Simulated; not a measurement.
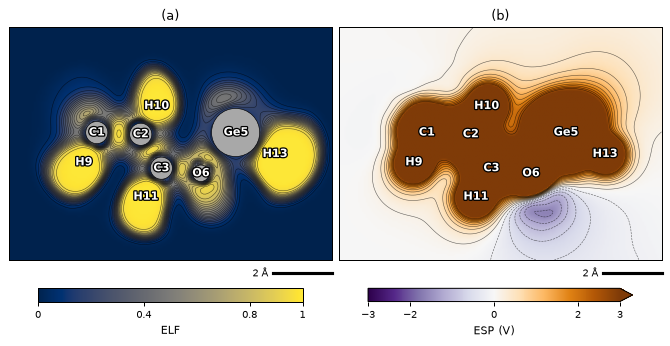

Figure. C4H10GeO (SMILES C/C=C/[O][GeH2][CH3]). (a) ELF; (b) molecular electrostatic potential on the plane of atoms C2, C3 and H11. Grey discs cover the atomic cores in the ELF map.

Geometry: PBE-D3(BJ)/def2-SVP.

These are results of an electronic-structure code, isolated molecule in a Gaussian basis; Kohn-Sham density functional theory, functional PBE0, not measurements.

```xyz
16

C     0.6481   -2.3074   -1.6423
C     0.0132   -1.1888   -0.8692
C    -1.3166   -1.1007   -0.6368
C    -0.5693    2.4899   -0.6932
Ge   -1.1916    1.3349    0.7597
O    -1.9961   -0.1497    0.0494
H     1.3874   -2.8693   -1.0300
H     1.1989   -1.9383   -2.5354
H    -0.1103   -3.0347   -1.9974
H     0.6875   -0.4121   -0.4644
H    -2.0027   -1.8780   -1.0261
H    -0.0400    0.8737    1.6972
H    -2.3595    1.9601    1.5585
H    -1.4246    2.7621   -1.3412
H    -0.1251    3.4159   -0.2770
H     0.1903    1.9670   -1.3040
```

What does the map show?

Answer.
- The plane passes through C, Ge, O and H nuclei.
- C–C (1.35 Å): the ELF peaks at about 0.95 between the atoms, as expected for localised, covalent bonding.
- C–O (1.36 Å): the ELF peaks at about 0.90 between the atoms; a polar covalent bond.
- Ge–O (1.83 Å): the ELF peaks at about 0.85 in the valence shell of O, 0.6 Å from its nucleus, and is about 0.35 at the midpoint.
- C–H (1.11 Å): the ELF climbs to about 1 towards the hydrogen, as it does in any bond to H (a covalent bond by its length).
- C–C (1.50 Å): the ELF peaks at about 0.95 between the atoms: localised, covalent bonding.
- The ELF also peaks beside O6, away from the bonds: lone-pair regions.
- Outside the dense part of the molecule the potential is most negative (−1.6 V) near O6.

Time and hardware: the run behind this (16 atoms in its input) took 4.2 s on 4 threads of Intel Xeon Platinum 8375C (Ice Lake). Command: `dft run input.yaml --threads 4 --pin off --max-ram 7830MiB --events-out events.jsonl --progress --plain --runs-dir runs`. The host was shared with other jobs. The program was a development build.
